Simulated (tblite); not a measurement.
**Geometry relaxation of C₇H₁₃FSi (part 2 of 2)**

Continued. System: C₇H₁₃FSi, SMILES C=C(C)[C@@H]1C[SiH2][C@@H]1CF. Method: GFN2-xTB geometry optimisation, gas phase (tblite 0.8.0). It belongs to a series of runs on one base structure; here: H on C replaced by CH2F.

Geometry of the input (Å):
```
C  -1.9286  -1.1614  0.4149
C  -1.4469  -0.0150  -0.0384
C  -2.4016  0.8316  -0.8225
C  -0.0959  0.5117  0.1347
C  0.7941  0.6981  -1.0272
Si 2.1463  1.0645  0.1883
C  0.9506  -0.2446  0.8606
C  1.4443  -1.5619  0.3901
F  2.4243  -2.0413  1.2766
H  -2.9994  -1.3519  0.1572
H  -1.4550  -1.9000  0.9906
H  -1.8170  1.5822  -1.3769
H  -2.9390  0.2144  -1.5697
H  -3.1010  1.3768  -0.1627
H  -0.2089  1.5381  0.6629
H  0.9866  -0.1130  -1.7084
H  0.4512  1.6252  -1.5862
H  2.0819  2.3434  0.8546
H  3.4536  0.5014  -0.0992
H  0.9326  -0.1309  1.9772
H  2.0031  -1.3872  -0.5733
H  0.7141  -2.3608  0.2542
```

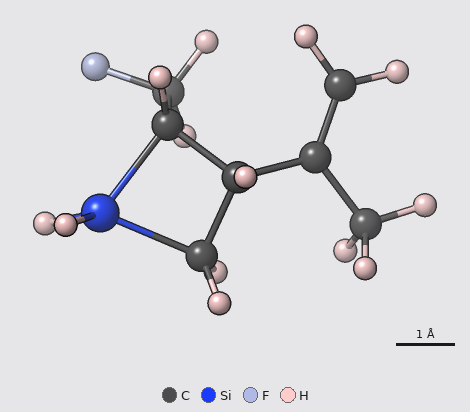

Fig. 1: The geometry at step 127 of the log (ball-and-stick view, seen at a tilt).

**Trajectory as extended XYZ, continued**
```
22
Properties=species:S:1:pos:R:3:forces:R:3 step=42 energy=-762.54178
C    -1.8679   -1.2369    0.3623    0.0440   0.0410   0.0110
C    -1.4081   -0.0993   -0.1377   -0.0690   0.0430  -0.1680
C    -2.3103    0.6846   -1.0607   -0.0400   0.0190   0.0000
C    -0.1203    0.5853    0.2380   -0.1170  -0.0990  -0.0110
C     0.7100    1.1882   -0.9261   -0.1170  -0.0900   0.0610
Si    2.3003    0.9913    0.1075    0.0760  -0.0140   0.1390
C     1.0238   -0.1810    0.9581    0.0570   0.1100   0.0290
C     1.2945   -1.6202    0.5498   -0.0430   0.1760  -0.0270
F     2.5165   -1.9924    1.0745    0.0320  -0.0400  -0.0510
H    -2.8297   -1.6147    0.0438    0.1270  -0.0210   0.1090
H    -1.3482   -1.8110    1.1069   -0.0540  -0.0060  -0.0350
H    -1.7802    1.2941   -1.7883    0.1060  -0.0720   0.0890
H    -2.9832    0.0179   -1.5974    0.0370   0.0120   0.0310
H    -2.9245    1.3488   -0.4491    0.0260   0.0560  -0.0650
H    -0.4112    1.4179    0.8920    0.0560  -0.0370   0.0530
H     0.6711    0.5213   -1.7841    0.0630   0.0080  -0.1070
H     0.4089    2.1789   -1.2569   -0.0560  -0.0130   0.0450
H     2.6617    2.1443    0.9313   -0.0620   0.0370   0.0000
H     3.4904    0.4233   -0.5050    0.0160  -0.0820  -0.0650
H     0.9410   -0.1546    2.0450   -0.0700   0.0120   0.0120
H     1.3794   -1.7153   -0.5348   -0.0330  -0.0700  -0.0710
H     0.5756   -2.3512    0.9286    0.0210   0.0330   0.0220
22
Properties=species:S:1:pos:R:3:forces:R:3 step=64 energy=-762.60406
C    -1.8366   -1.2468    0.3923   -0.0300  -0.0050   0.0130
C    -1.3934   -0.1193   -0.1401   -0.0160  -0.0270  -0.0590
C    -2.2081    0.6121   -1.1693   -0.0540  -0.0090  -0.0250
C    -0.1518    0.6007    0.3032   -0.0140   0.0000  -0.0150
C     0.6560    1.3010   -0.8152    0.0220   0.0220  -0.0020
Si    2.2891    0.9731    0.1177    0.0020   0.0590   0.0060
C     1.0076   -0.1641    0.9962    0.0030  -0.0490  -0.0120
C     1.2283   -1.6014    0.5602   -0.0070  -0.0300  -0.0230
F     2.5648   -1.9268    0.7092    0.0340  -0.0230   0.0000
H    -2.7633   -1.6885    0.0673   -0.0180  -0.0190  -0.0200
H    -1.3244   -1.7662    1.1799   -0.0050   0.0200   0.0180
H    -1.5971    1.0142   -1.9720    0.0390  -0.0460  -0.0100
H    -2.9618   -0.0397   -1.6013   -0.0400  -0.0290   0.0160
H    -2.7149    1.4531   -0.6970   -0.0170   0.0390   0.0280
H    -0.4954    1.3692    1.0071    0.0820   0.0380   0.0000
H     0.6012    0.7557   -1.7567    0.0040  -0.0460   0.0270
H     0.3480    2.3229   -1.0154   -0.0100   0.0490   0.0100
H     2.7785    2.0826    0.9331   -0.0080  -0.0030   0.0150
H     3.3376    0.3061   -0.6386    0.0630   0.0190  -0.0010
H     0.9390   -0.1276    2.0829    0.0090  -0.0240   0.0240
H     0.9966   -1.7452   -0.4986   -0.0210   0.0340  -0.0210
H     0.6897   -2.3458    1.1528   -0.0200   0.0300   0.0320
22
Properties=species:S:1:pos:R:3:forces:R:3 step=85 energy=-762.63713
C    -1.8686   -1.1982    0.4808   -0.0090  -0.0270   0.0330
C    -1.3929   -0.1110   -0.1038   -0.0430   0.0040  -0.0040
C    -2.1680    0.5694   -1.1936    0.0030  -0.0060   0.0030
C    -0.1356    0.5935    0.3213   -0.0140   0.0430  -0.0510
C     0.6700    1.2805   -0.8031    0.0390   0.0170  -0.0240
Si    2.2785    1.0403    0.1950    0.0140  -0.0700   0.0340
C     1.0225   -0.2000    0.9799   -0.0370   0.0460   0.0180
C     1.2013   -1.6092    0.4431    0.0170   0.0370   0.0610
F     2.5439   -1.9409    0.4101   -0.0090  -0.0250  -0.0350
H    -2.8006   -1.6373    0.1687   -0.0210  -0.0250  -0.0090
H    -1.3705   -1.6891    1.2949    0.0300  -0.0040   0.0560
H    -1.5730    0.6800   -2.0956    0.0300  -0.0310  -0.0580
H    -3.0612    0.0008   -1.4318   -0.0580  -0.0010  -0.0290
H    -2.4633    1.5674   -0.8750   -0.0080   0.0450   0.0330
H    -0.4397    1.3698    1.0343    0.0010   0.0070   0.0100
H     0.6775    0.6674   -1.7028   -0.0240   0.0000  -0.0350
H     0.3224    2.2721   -1.0807    0.0060   0.0070   0.0300
H     2.5924    2.1634    1.0792   -0.0040  -0.0210   0.0130
H     3.4512    0.5084   -0.4827   -0.0050   0.0040   0.0020
H     0.9452   -0.2386    2.0666    0.0180   0.0150   0.0080
H     0.8282   -1.6996   -0.5808    0.0610  -0.0060  -0.0070
H     0.7299   -2.3699    1.0735    0.0130  -0.0090  -0.0480
22
Properties=species:S:1:pos:R:3:forces:R:3 step=106 energy=-762.64978
C    -1.8787   -1.1636    0.5484    0.0020  -0.0050   0.0090
C    -1.4051   -0.1065   -0.0926    0.0150  -0.0490   0.0110
C    -2.1553    0.5241   -1.2275   -0.0020  -0.0110   0.0100
C    -0.1438    0.5994    0.3226   -0.0050  -0.0010   0.0090
C     0.6723    1.3006   -0.7860   -0.0040   0.0030  -0.0030
Si    2.2677    1.0331    0.2309    0.0140   0.0280   0.0040
C     1.0038   -0.2154    0.9749    0.0000   0.0040  -0.0190
C     1.2013   -1.5986    0.3808   -0.0050   0.0090  -0.0260
F     2.5481   -1.9111    0.3347    0.0230  -0.0480   0.0270
H    -2.8017   -1.6370    0.2579   -0.0030   0.0200   0.0090
H    -1.3723   -1.5932    1.3939   -0.0090  -0.0230   0.0070
H    -1.6020    0.4385   -2.1613    0.0070  -0.0040   0.0010
H    -3.1249    0.0502   -1.3559   -0.0010   0.0050  -0.0110
H    -2.3029    1.5833   -1.0235   -0.0190   0.0210  -0.0310
H    -0.4374    1.3703    1.0461   -0.0180  -0.0070   0.0120
H     0.6746    0.7220   -1.7086   -0.0130  -0.0130   0.0160
H     0.3327    2.3035   -1.0299    0.0140   0.0220   0.0050
H     2.5540    2.1344    1.1494    0.0100   0.0160   0.0190
H     3.4592    0.5270   -0.4287    0.0150  -0.0090  -0.0250
H     0.9187   -0.2954    2.0589    0.0000   0.0220  -0.0160
H     0.8456   -1.6490   -0.6521   -0.0090   0.0190   0.0010
H     0.7357   -2.3974    0.9651   -0.0120   0.0000  -0.0100
22
Properties=species:S:1:pos:R:3:forces:R:3 step=127 energy=-762.66977
C    -1.9060   -1.1249    0.6332    0.0030  -0.0100  -0.0150
C    -1.3982   -0.1202   -0.0652   -0.0250  -0.0160  -0.0100
C    -2.1044    0.4229   -1.2740    0.0010   0.0210  -0.0230
C    -0.1497    0.6055    0.3621   -0.0240  -0.0010  -0.0040
C     0.6290    1.3894   -0.7169   -0.0020   0.0080  -0.0120
Si    2.2729    1.0483    0.2027   -0.0200   0.0140  -0.0170
C     1.0277   -0.2148    0.9495   -0.0010   0.0100   0.0060
C     1.1989   -1.5777    0.3076   -0.0070   0.0060   0.0180
F     2.4661   -2.0597    0.5682    0.0130  -0.0080  -0.0260
H    -2.8264   -1.6038    0.3440    0.0030  -0.0050  -0.0010
H    -1.4332   -1.5101    1.5198   -0.0210   0.0360   0.0170
H    -1.5723    0.1622   -2.1908   -0.0080   0.0140   0.0690
H    -3.1132    0.0205   -1.3439    0.0470   0.0010   0.0100
H    -2.1623    1.5103   -1.2187    0.0010  -0.0590  -0.0160
H    -0.4598    1.3228    1.1312    0.0180   0.0080   0.0300
H     0.5791    0.8960   -1.6861    0.0070   0.0200   0.0110
H     0.2864    2.4131   -0.8492    0.0360  -0.0040  -0.0340
H     2.6615    2.1161    1.1218    0.0080  -0.0090   0.0290
H     3.4036    0.5070   -0.5418   -0.0250   0.0180  -0.0060
H     0.9784   -0.3360    2.0321   -0.0040  -0.0080  -0.0080
H     1.1060   -1.5166   -0.7811    0.0000  -0.0330   0.0050
H     0.5055   -2.3310    0.6931   -0.0010  -0.0020  -0.0220
22
Properties=species:S:1:pos:R:3:forces:R:3 step=149 energy=-762.68515
C    -1.9487   -1.0383    0.7352   -0.0040   0.0090   0.0220
C    -1.3953   -0.1040   -0.0251    0.0160  -0.0130   0.0280
C    -1.9878    0.2713   -1.3521    0.0240   0.0060   0.0290
C    -0.1613    0.6351    0.4300    0.0080  -0.0090  -0.0170
C     0.5828    1.5042   -0.6069   -0.0100   0.0030  -0.0160
Si    2.2631    1.0733    0.1975   -0.0050   0.0340   0.0210
C     1.0401   -0.2262    0.9139   -0.0190  -0.0020  -0.0170
C     1.1415   -1.5655    0.2109    0.0030   0.0060  -0.0330
F     2.3860   -2.1173    0.4329    0.0230  -0.0120  -0.0070
H    -2.8409   -1.5632    0.4365    0.0160   0.0150  -0.0070
H    -1.5358   -1.3156    1.6911   -0.0240   0.0330  -0.0110
H    -1.4167   -0.1848   -2.1610    0.0020   0.0040  -0.0230
H    -3.0139   -0.0800   -1.4235    0.0050  -0.0180  -0.0030
H    -1.9736    1.3500   -1.4976   -0.0120  -0.0210   0.0330
H    -0.4551    1.2800    1.2665   -0.0020  -0.0240  -0.0230
H     0.4970    1.0892   -1.6088    0.0040   0.0130  -0.0160
H     0.2454    2.5372   -0.6516    0.0130  -0.0020   0.0140
H     2.7348    2.0311    1.1982   -0.0050  -0.0170  -0.0180
H     3.3298    0.6038   -0.6779    0.0030  -0.0100   0.0080
H     1.0469   -0.4007    1.9904   -0.0280  -0.0040  -0.0010
H     1.0386   -1.4643   -0.8748    0.0050   0.0230   0.0170
H     0.4125   -2.2963    0.5737   -0.0140  -0.0110   0.0180
22
Properties=species:S:1:pos:R:3:forces:R:3 step=170 energy=-762.70039
C    -2.1169   -0.8014    0.8957    0.0130   0.0130  -0.0260
C    -1.3969   -0.0954    0.0342   -0.0010   0.0070   0.0250
C    -1.7854   -0.0119   -1.4103    0.0000  -0.0040   0.0050
C    -0.1651    0.6408    0.4994    0.0210  -0.0130   0.0180
C     0.5384    1.6246   -0.4624   -0.0160  -0.0280   0.0010
Si    2.2554    1.0943    0.1970   -0.0150   0.0070   0.0120
C     1.0567   -0.2610    0.8448    0.0100  -0.0160   0.0010
C     1.1025   -1.5320    0.0211   -0.0060   0.0110  -0.0360
F     2.3255   -2.1526    0.1701   -0.0340  -0.0030   0.0220
H    -2.9905   -1.3546    0.5946   -0.0030   0.0170  -0.0240
H    -1.8633   -0.8634    1.9398    0.0450   0.0190   0.0290
H    -1.0271   -0.4656   -2.0477   -0.0020  -0.0030  -0.0010
H    -2.7280   -0.5268   -1.5760    0.0040  -0.0190  -0.0160
H    -1.9019    1.0272   -1.7118   -0.0150   0.0320  -0.0100
H    -0.4312    1.1861    1.4100    0.0110  -0.0180   0.0010
H     0.3986    1.3510   -1.5055   -0.0130   0.0260   0.0040
H     0.2152    2.6567   -0.3460   -0.0080  -0.0160  -0.0230
H     2.8048    1.9549    1.2444    0.0000  -0.0280  -0.0110
H     3.2598    0.6714   -0.7740   -0.0120   0.0230   0.0130
H     1.1020   -0.5438    1.8968   -0.0130   0.0310   0.0190
H     0.9973   -1.3245   -1.0485    0.0050  -0.0140   0.0050
H     0.3396   -2.2547    0.3319    0.0280  -0.0250  -0.0090
22
Properties=species:S:1:pos:R:3:forces:R:3 step=191 energy=-762.70408
C    -2.1465   -0.7423    0.9209   -0.0060   0.0050   0.0040
C    -1.3993   -0.0878    0.0431    0.0070  -0.0030  -0.0040
C    -1.7597   -0.0554   -1.4111    0.0030   0.0030   0.0040
C    -0.1610    0.6355    0.5048   -0.0020   0.0000   0.0010
C     0.5282    1.6370   -0.4468   -0.0020  -0.0040   0.0040
Si    2.2505    1.1005    0.1926   -0.0010  -0.0020  -0.0020
C     1.0634   -0.2734    0.8218   -0.0010   0.0040   0.0010
C     1.1051   -1.5383   -0.0118    0.0000   0.0040   0.0030
F     2.2948   -2.2018    0.1997    0.0050  -0.0050   0.0030
H    -3.0275   -1.2880    0.6281    0.0010   0.0010   0.0000
H    -1.9052   -0.7598    1.9707    0.0010  -0.0020  -0.0010
H    -0.9541   -0.4540   -2.0260    0.0040   0.0010  -0.0020
H    -2.6538   -0.6464   -1.5919   -0.0050  -0.0020   0.0010
H    -1.9537    0.9686   -1.7286    0.0020   0.0040  -0.0030
H    -0.4121    1.1617    1.4302    0.0000  -0.0020   0.0010
H     0.3763    1.3828   -1.4930    0.0030   0.0050   0.0000
H     0.1994    2.6650   -0.3126    0.0010  -0.0020   0.0000
H     2.8091    1.9263    1.2614   -0.0030   0.0000  -0.0020
H     3.2528    0.7168   -0.7959   -0.0050   0.0020  -0.0010
H     1.1129   -0.5653    1.8717    0.0000   0.0020  -0.0030
H     1.0649   -1.3239   -1.0842   -0.0030  -0.0020  -0.0040
H     0.3050   -2.2384    0.2544    0.0020  -0.0070   0.0000
```

**Results in brief**

- outcome: converged
- total energy: −762.7041 eV
- hardware: 1 CPU thread, shared host
- wall time: 5.6 s
- peak memory: 0.18 GiB

Hardware: one thread of Intel Xeon at 2.5 GHz. The machine was shared with other jobs.
